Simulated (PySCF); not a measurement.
# C4H12O2Si: what the fields show

The calculation's input:

```
{"job": {"kind": "nmr", "xc": "PBE0", "basis": "pcSseg-1"}, "charge": 0, "multiplicity": 1}
C      2.852993    -0.495450     0.028099
O      2.178761     0.272210     1.004467
C      0.926172    -0.235150     1.344244
O     -0.002148    -0.187161     0.309978
C     -0.410281     1.120976    -0.062124
C     -1.518344     0.952414    -1.082150
Si    -2.576371    -0.543850    -0.559377
H      2.273025    -0.559455    -0.897326
H      3.795634     0.012558    -0.162036
H      3.044362    -1.509056     0.398650
H      0.992358    -1.297302     1.628413
H      0.594929     0.367302     2.204547
H      0.446323     1.688195    -0.450359
H     -0.785359     1.643040     0.830790
H     -2.100370     1.869982    -1.144173
H     -1.089665     0.776427    -2.067940
H     -3.827845    -0.465105    -1.326295
H     -1.907348    -1.802532    -0.870215
H     -2.896628    -0.445151     0.865347
```

Command:

```sh
OMP_NUM_THREADS=1 python probes_run.py task.json out
```

Geometry: GFN2-xTB.

All numbers below come from PySCF, PBE0/pcSseg-1, SCF density, gas phase, non-relativistic.

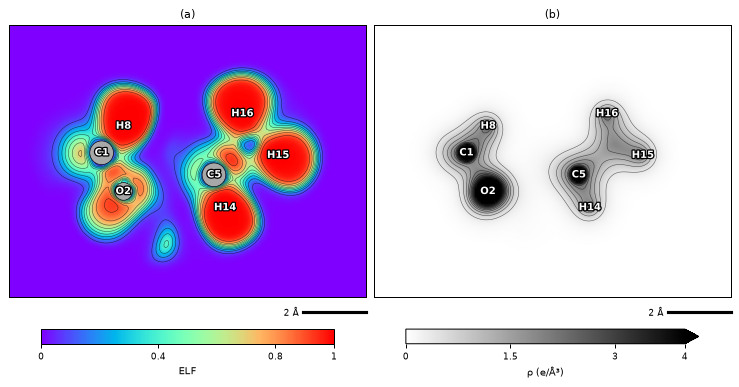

Figure 1. (a) ELF; (b) electron density on the plane of atoms O2, C1 and H8. Grey discs cover the atomic cores in the ELF map.

**What do the fields say about this system?**

- The plane passes through C, O and H nuclei.
- C–O (1.41 Å): ρ at the midpoint is about 2 e/Å³, with its minimum of 1.8 e/Å³ about 0.5 Å from C; the ELF peaks at about 0.90 between the atoms (a shared but strongly polarised pair).
- C–H (1.09 Å): the density is about 2 e/Å³ at the midpoint; the ELF climbs to about 1 towards the hydrogen, as it does in any bond to H (an ordinary covalent bond to hydrogen).
- The ELF also peaks beside O2, away from the bonds: lone-pair regions.

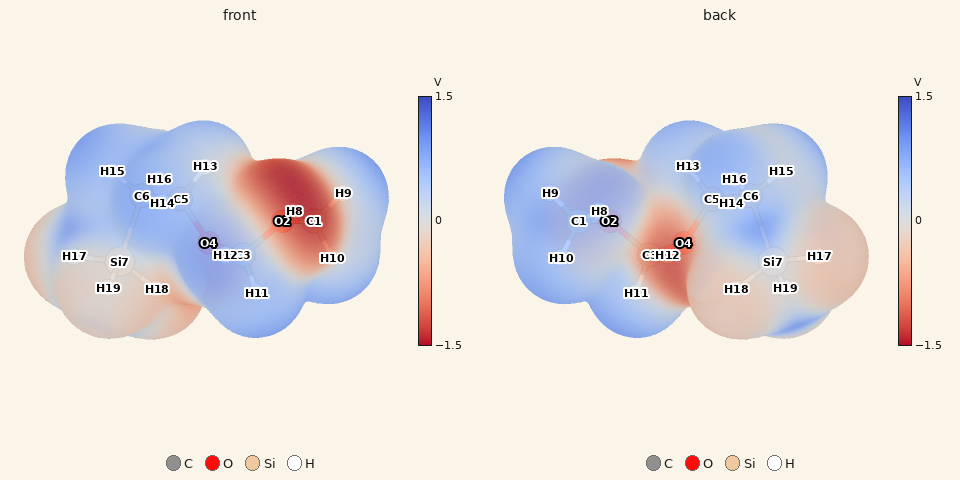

Figure 2. The electrostatic potential painted on the density surface at 0.002 e/bohr³, seen from the front and from behind; red is negative and blue positive.

**Which sites attract a positive test charge, and which a negative one?**

A positive charge is drawn to the negative regions and a negative charge to the positive ones. The most negative region (about −1.4 V) lies over O2, the most positive (about +0.8 V) over the C, H and Si atoms. O2 is a likely acceptor of a hydrogen bond.

**What dipole moment does the calculation give?**

Its dipole moment is 0.91 D.

Time and hardware: the PBE0/pcSseg-1 NMR shielding run behind this (19 atoms in its input) took 47 s of wall time on one thread of Arm Neoverse V2, with a peak memory of 0.83 GiB. The host was shared with other jobs.
